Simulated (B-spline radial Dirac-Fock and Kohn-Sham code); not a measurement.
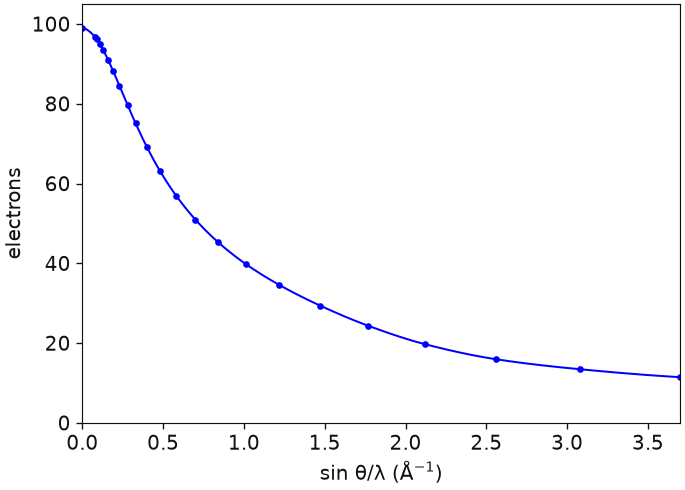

The X-ray form factor f against sin θ/λ. It refers to No³⁺, configuration [Rn] 5f12 6d1, which is not the ground configuration. The calculation used the spherical Dirac–Fock density (average of configuration) (a radial B-spline solver).

> Where has f fallen to half its forward value?

Near sin θ/λ = 0.74 Å⁻¹.
